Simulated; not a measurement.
**C$_{2}$H$_{5}$ClO$_{2}$Si: density, localisation and related maps**

The calculation's input:

```
crystal:
  periodic: [false, false, false]
  atoms:
    - { symbol: O, position_ang: [-0.9511, 0.2155, 2.5595] }
    - { symbol: C, position_ang: [-0.3815, -0.312, 1.4648] }
    - { symbol: C, position_ang: [-0.1503, 0.3211, 0.2942] }
    - { symbol: Cl, position_ang: [0.52375, -0.55816, -1.04412] }
    - { symbol: Si, position_ang: [-0.70585, 2.10998, 0.02392] }
    - { symbol: O, position_ang: [0.48533, 2.97499, -0.72642] }
    - { symbol: H, position_ang: [-1.185, 1.1863, 2.317] }
    - { symbol: H, position_ang: [-0.0892, -1.3255, 1.6757] }
    - { symbol: H, position_ang: [-1.91969, 2.08224, -0.83642] }
    - { symbol: H, position_ang: [-1.05313, 2.70654, 1.33432] }
    - { symbol: H, position_ang: [0.91308, 2.53749, -1.45884] }
basis:
  gaussian: { orbitals: "6-31G*" }
hamiltonian:
  xc: b3lyp
  dispersion: d4
relax:
  f_tol: 0.015
  max_steps: 40
output:
  orbitals: {}
```

Run with:

```sh
dft run input.yaml --threads 2 --pin off --max-ram 3072MiB --backend cpu --events-out ev --progress --plain --runs-dir out
```

The fields are those of the run's last geometry, not of the input's.

Method: RKS B3LYP-D4/6-31G*.

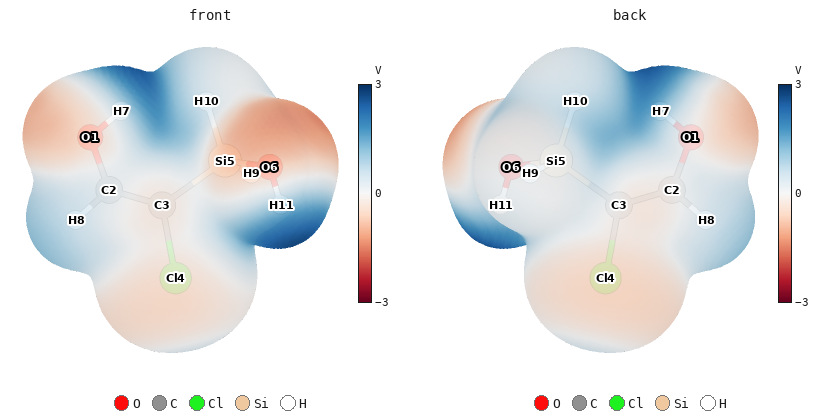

Figure 1. The molecular electrostatic potential painted on the density surface at 0.002 e/bohr³, seen from the front and from behind; the colour scale runs from red (negative) to blue (positive).

**Describe the electrostatic potential map.**

The most negative region (about −1.3 V) lies over O6, the most positive (about +2.6 V) over H11. Cl4 shows a σ-hole: about +0.4 V at the tip opposite its bond, against about −0.3 V on its flanks. O6 is a likely acceptor of a hydrogen bond.

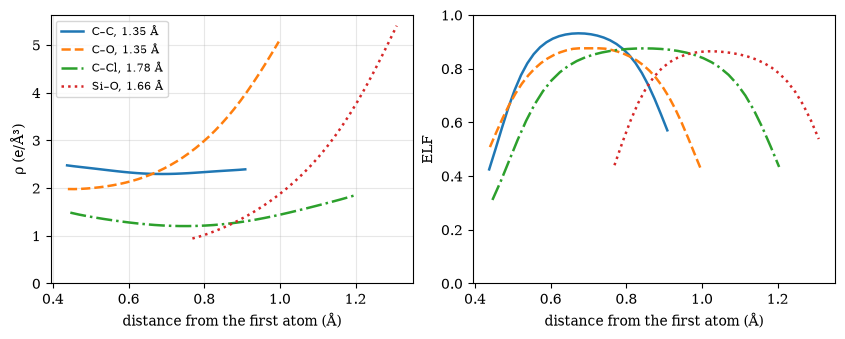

Figure 2. Electron density and ELF along straight lines between neighbouring atoms. The curves leave out the atomic cores.

**Compare the contacts.**

C–C (1.35 Å): the density is about 2.3 e/Å³ at the midpoint; the ELF peaks at about 0.95 between the atoms (a covalent bond).
C–O (1.35 Å): ρ at the midpoint is about 2.3 e/Å³, with its minimum of 2 e/Å³ about 0.5 Å from C; the ELF peaks at about 0.90 between the atoms, as expected for a polar covalent bond.
C–Cl (1.78 Å): the density is about 1.3 e/Å³ at the midpoint; the ELF peaks at about 0.90 between the atoms (a shared electron pair).
Si–O (1.66 Å): ρ at the midpoint is about 1.1 e/Å³; the ELF peaks at about 0.85 between the atoms, as expected for a polar covalent bond.

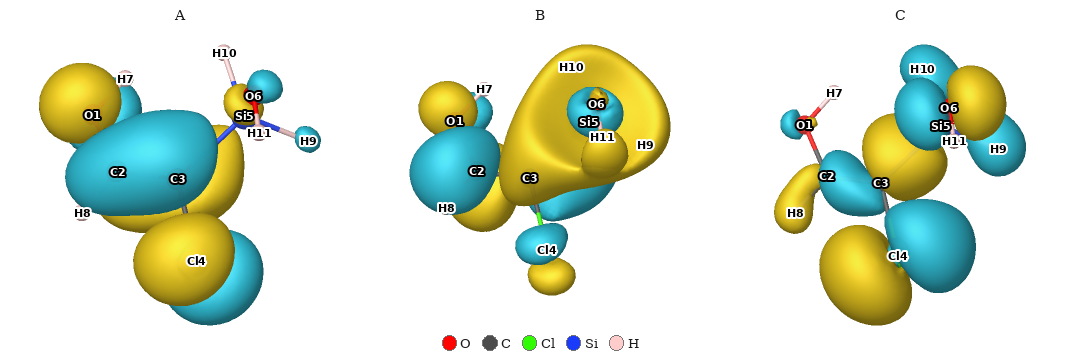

Figure 3. Three frontier orbitals at ±0.08 Å⁻³ᐟ² (yellow and cyan are the two phases), in no order.

**Which picture is the HOMO−1, the HOMO and the LUMO?**

C is the HOMO−1 (−8.25 eV). It lies mainly on Cl4 (about 50 %), C3 (about 15 %), O6 (about 15 %) and Si5 (about 10 %). A is the HOMO (−6.53 eV). It lies mainly on C3 (about 30 %), Cl4 (about 25 %), C2 (about 20 %) and O1 (about 20 %). B is the LUMO (−0.59 eV). By Hirshfeld shares it lies mainly on C2 (about 30 %), Si5 (about 25 %), C3 (about 15 %), O1 (about 5 %) and O6 (about 5 %).

**What is the HOMO–LUMO gap?**

5.94 eV between the orbital energies.

The B3LYP-D4/6-31G* relaxation behind this (11 atoms in its input) took 32 s on 2 threads of Intel Xeon 6975P-C (Granite Rapids), with a peak memory of 0.28 GiB. The host was shared, so the time is rough. The program was a development build.
